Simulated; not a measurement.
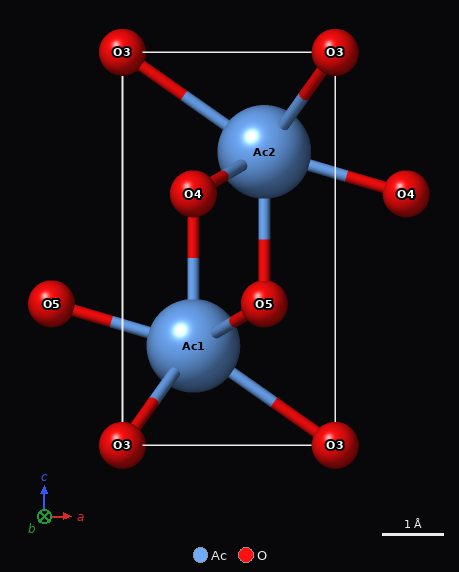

Starting structure of a crystal of Ac2O3 (built on the La2O3 type) (coarse preliminary run). A ball-and-stick model of the cell of the calculation, seen along the b axis.

Case: volume 18.837 Å^3/atom.

Level of theory: DFT PBEsol, scalar-relativistic, plane waves, PAW.

Input file:
```yaml
crystal:
  lattice:
    - [4.0814701961, -1.0e-10, 0.0]
    - [-2.040735098, 3.5346568746, 0.0]
    - [0.0, 0.0, 6.5285634099]
  atoms:
    - { symbol: Ac, position: [0.3333333333, 0.6666666667, 0.2533460032] }
    - { symbol: Ac, position: [0.6666666667, 0.3333333333, 0.7466539968] }
    - { symbol: O, position: [0.0, 0.0, 0.0] }
    - { symbol: O, position: [0.3333333333, 0.6666666667, 0.6399082936] }
    - { symbol: O, position: [0.6666666667, 0.3333333333, 0.3600917064] }
basis:
  ecutwfc: 600
  ecutrho_ratio: 5
kpoints:
  mp_grid: { grid: [6, 6, 4] }
hamiltonian:
  xc: pbesol
scf:
  occupations: { method: gaussian, width: 0.05 }
output:
  forces: true
  stress: true
  eigenvalues: true
relax:
  f_tol: 0.04
  max_steps: 40
  cell: { stress_tol: 0.4, fix: [volume] }
```

Launched with:
```bash
dft run input.yaml --threads 8 --pin off --max-ram 12288MiB --backend cpu --events-out ev --progress --plain --runs-dir out
```

Question: Where does the relaxation end?

Answer: The largest moves relative to the cell, 0.029 Å, are those of Ac1 and Ac2. Ac2 goes along +c. By element the largest moves are Ac 0.029 Å, O 0.015 Å. The drawn cell changes at constant volume: a = b 4.081 → 4.105 Å (+0.6 %), c 6.529 → 6.453 Å (−1.2 %). Near-neighbour distances that change, for instance: Ac1–O3 2.879 → 2.863 Å, Ac1–O5 2.457 → 2.472 Å, Ac1–O4 2.524 → 2.538 Å. The space group stays P-3m1 (No. 164). The energy falls by 3.1 meV per atom in 2 accepted moves (4 points after the start). The largest force component goes from 0.44 to 0.017 eV/Å. The pressure goes from −4.16 to −5.19 GPa. The line search rejected the trial step at point 1 of the run. The SCF was repeated once at an unchanged geometry on a basis and grid sized afresh for the cell, which shifted the energy by less than 0.05 meV per atom at most.

The structure at the end:

```
CELL_PARAMETERS angstrom
4.10543 0.00000 0.00000
-2.05272 3.55541 0.00000
0.00000 0.00000 6.45257
ATOMIC_POSITIONS crystal
Ac 0.33333 0.66667 0.24891
Ac 0.66667 0.33333 0.75109
O 0.00000 0.00000 0.00000
O 0.33333 0.66667 0.64219
O 0.66667 0.33333 0.35781
```

The end point in the same view:

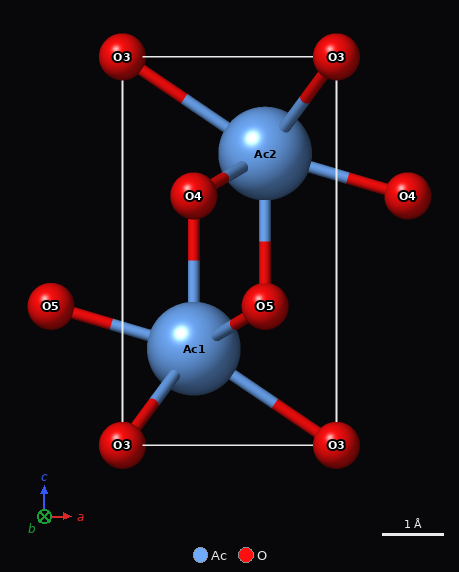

The PBEsol fixed-volume relaxation behind this (5 atoms in its input) took 7.4 s on 8 threads of AMD EPYC 7R13 (Zen 3). The host was shared, and the program was a development build.
